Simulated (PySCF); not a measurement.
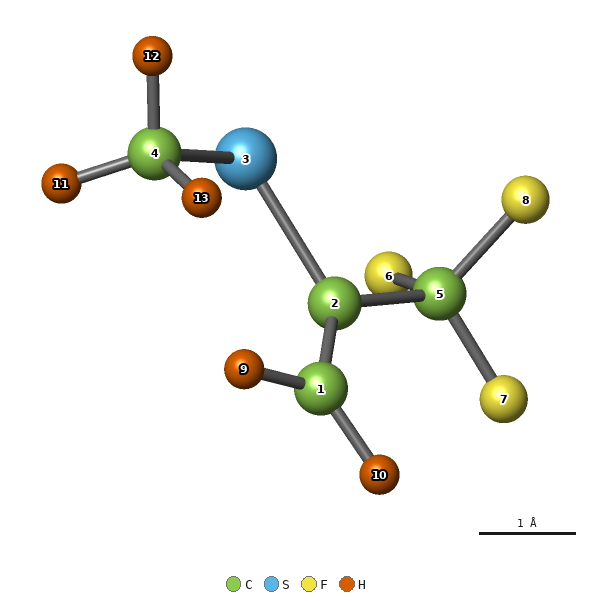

**Figure 1.** The input geometry (ball-and-stick view, seen at a tilt; atoms are numbered from 1 in the order of the input). Bond lengths as drawn: C–C 1.34 to 1.55 Å, C–F 1.29 to 1.35 Å, C–H 1.04 to 1.09 Å and C–S 1.78 to 1.79 Å.

## C4H5F3S: NMR shielding calculation

C4H5F3S, SMILES C=C(SC)C(F)(F)F, computed with GIAO PBE0/pcSseg-1 NMR shielding, non-relativistic, gas phase (PySCF 2.14.0).

The geometry comes from this level: GFN2-xTB, MD frame at 250 fs, 300 K. It belongs to a series of runs on one base structure; here: MD frame at 250 fs, 300 K. Figures and captions count atoms from 1; the log counts them from 0 in places.

### The input
```
{"job": {"kind": "nmr", "xc": "PBE0", "basis": "pcSseg-1", "pop": false}, "charge": 0, "multiplicity": 1}
C     -0.685100     1.239900     0.030600
C     -0.852100    -0.086900     0.133600
S      0.442700    -1.239100     0.532400
C      1.845200    -0.185500     0.896000
C     -2.156700    -0.927400     0.179200
F     -2.104600    -1.991400    -0.656600
F     -3.177300    -0.250200    -0.234700
F     -2.461600    -1.374700     1.415600
H      0.328200     1.582700     0.110400
H     -1.517400     1.903800    -0.194300
H      2.460600    -0.187900     0.047500
H      2.349100    -0.659200     1.690100
H      1.558300     0.736100     1.295800
```

The first line tells a small driver script what to run in PySCF; the rest is the geometry in Å.

Launch command:
```bash
OMP_NUM_THREADS=1 python <driver script> task.json out
```

### Output
```
coarse grid: 12328 points
cycle   1  E = -852.2394476265  dE =  1.255e+00  |g| = 9.106e-01  |ddm| = 3.352e+00
cycle   2  E = -852.0656325557  dE =  1.738e-01  |g| = 1.401e+00  |ddm| = 1.202e+00
cycle   3  E = -852.3812501086  dE = -3.156e-01  |g| = 1.175e-01  |ddm| = 8.225e-01
cycle   4  E = -852.3837444831  dE = -2.494e-03  |g| = 7.038e-02  |ddm| = 1.789e-01
cycle   5  E = -852.3849482577  dE = -1.204e-03  |g| = 1.381e-02  |ddm| = 5.902e-02
cycle   6  E = -852.3849851920  dE = -3.693e-05  |g| = 3.676e-03  |ddm| = 1.237e-02
cycle   7  E = -852.3849880530  dE = -2.861e-06  |g| = 1.073e-03  |ddm| = 4.977e-03
final grid: 118256 points
cycle   8  E = -852.4550740157  dE = -4.123e-05  |g| = 9.805e-03  |ddm| = 2.831e-02
cycle   9  E = -852.4550538113  dE =  2.020e-05  |g| = 1.364e-02  |ddm| = 2.090e-02
cycle  10  E = -852.4550960289  dE = -4.222e-05  |g| = 9.547e-04  |ddm| = 1.337e-02
cycle  11  E = -852.4550962143  dE = -1.853e-07  |g| = 3.314e-04  |ddm| = 1.176e-03
cycle  12  E = -852.4550962361  dE = -2.178e-08  |g| = 1.216e-04  |ddm| = 3.136e-04
cycle  13  E = -852.4550962388  dE = -2.708e-09  |g| = 4.465e-05  |ddm| = 1.128e-04
cycle  14  E = -852.4550962393  dE = -5.111e-10  |g| = 7.706e-06  |ddm| = 5.423e-05
```

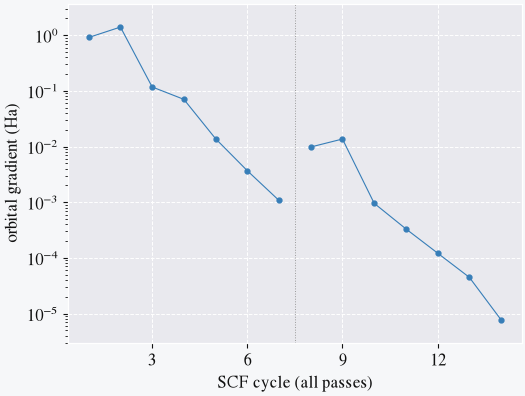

**Figure 2.** Convergence of the self-consistent field: orbital gradient against the SCF cycle. The dotted line marks the change from a coarse to the final integration grid. The first 7 cycles use a coarse grid, the final grid takes over at cycle 8, and the field converges after 14 cycles in all.

```
converged SCF energy = -852.4550962393

GIAO shielding tensors (ppm)
atom      isotropic    diamagn.    paramagn.     s11        s22        s33       span
  0 C       74.928     253.367    -178.439    -34.115     81.512    177.388    211.503
  1 C       27.327     264.919    -237.592    -76.148     34.031    124.098    200.246
  2 S      477.006    1057.349    -580.344    291.101    434.235    705.680    414.579
  3 C      177.641     251.572     -73.931    165.364    171.978    195.582     30.219
  4 C       57.155     239.981    -182.825     51.724     58.160     61.582      9.859
  5 F      242.333     473.554    -231.221    160.395    221.153    345.450    185.055
  6 F      275.715     469.660    -193.945    208.946    284.936    333.262    124.316
  7 F      235.494     471.768    -236.274    159.410    207.752    339.320    179.910
  8 H       26.213      32.734      -6.521     23.106     24.070     31.464      8.358
  9 H       25.256      29.498      -4.242     22.143     23.469     30.155      8.012
 10 H       30.110      31.280      -1.169     23.392     27.726     39.213     15.821
 11 H       30.397      29.993       0.404     24.357     27.933     38.900     14.544
 12 H       30.868      32.753      -1.886     25.970     29.877     36.756     10.787
```

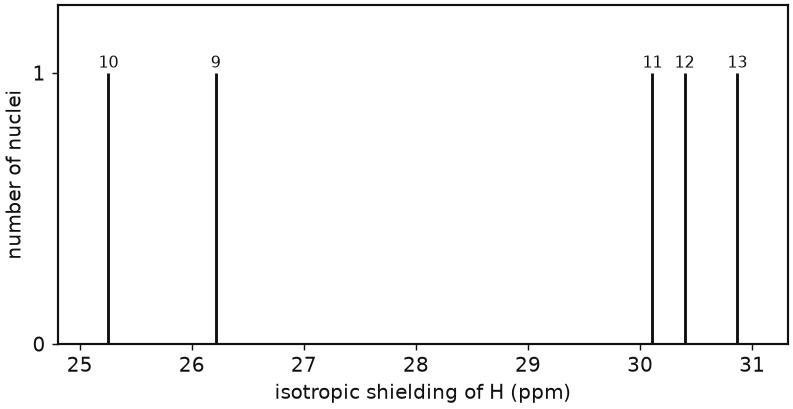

**Figure 3.** Isotropic shieldings of the hydrogen nuclei in this fixed geometry, labelled by atom number; shielding grows to the right, so chemical shift grows to the left. The least shielded is H10 (25.3 ppm), the most shielded H13 (30.9 ppm).

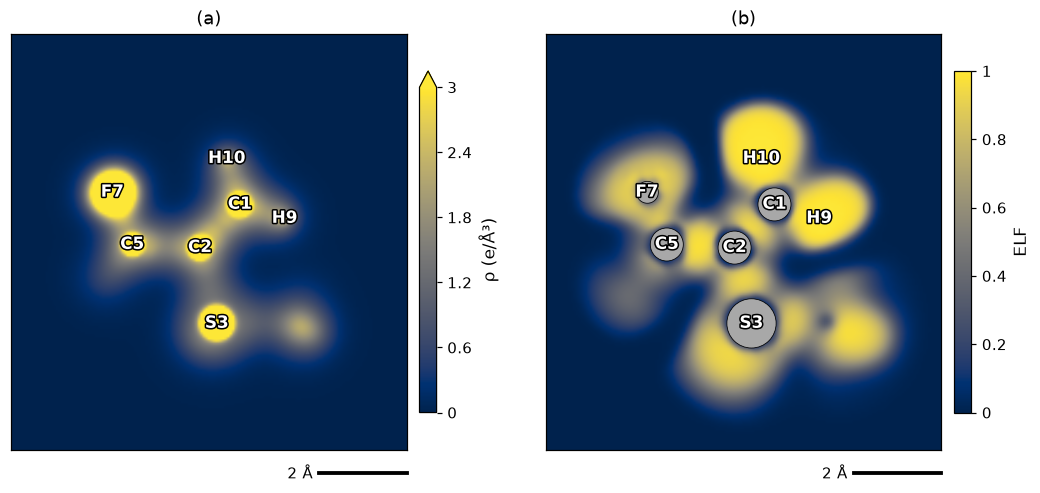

**Figure 4.** (a) total electron density; (b) electron localisation function on the plane of atoms C2, C1 and H9. Grey discs, where drawn, cover atomic cores. Atoms in the plane: C, S, F and H. C–C (1.34 Å): ρ is about 2.2 e/Å³ halfway; the ELF peaks at about 0.95 between the atoms (a multiple bond by its length, whose ELF region spreads away from the axis).

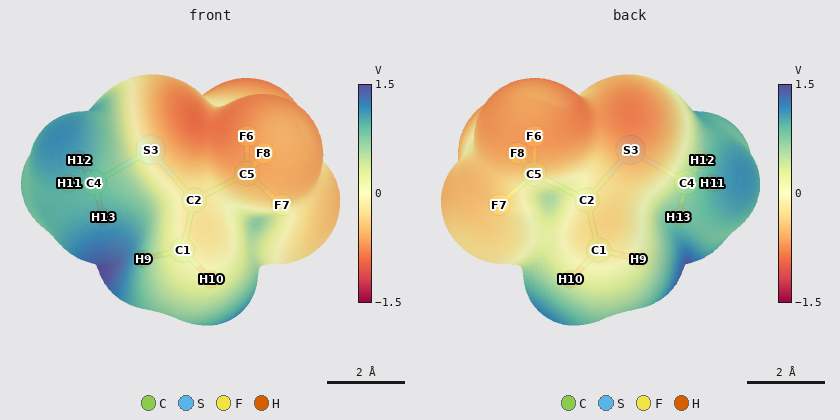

**Figure 5.** The electrostatic potential painted on the density surface at 0.002 e/bohr³, seen at a tilt and from behind; red is negative and blue positive. A positive charge is drawn to the negative regions and a negative charge to the positive ones.

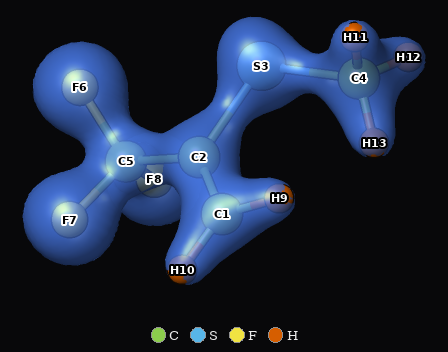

**Figure 6.** Isosurface of the electron density at 1 e/Å³ (blue), seen at an oblique angle. At this value the surface is in one piece. On the grid the lowest density along these lines, outside the cores, is 2.1 e/Å³ (C–F, 1.29 Å), 2.2 e/Å³ (C–C, 1.34 Å), 1.3 e/Å³ (C–S, 1.78 Å) and 2.1 e/Å³ (C–H, 1.04 Å).

### Key numbers

```csv
quantity,value
outcome,converged
total energy,−852.455096 hartree
HOMO,−6.72 eV
LUMO,−0.79 eV
dipole moment,3.64 D
"isotropic shielding, C",27.3 to 177.6 ppm
"isotropic shielding, S",477.0 ppm
"isotropic shielding, F",235.5 to 275.7 ppm
"isotropic shielding, H",25.3 to 30.9 ppm
hardware,"1 CPU thread, shared host"
wall time,66 s
peak memory,0.75 GiB
```

Hardware used: one thread of Intel Xeon at 2.5 GHz. The machine was shared with other jobs.
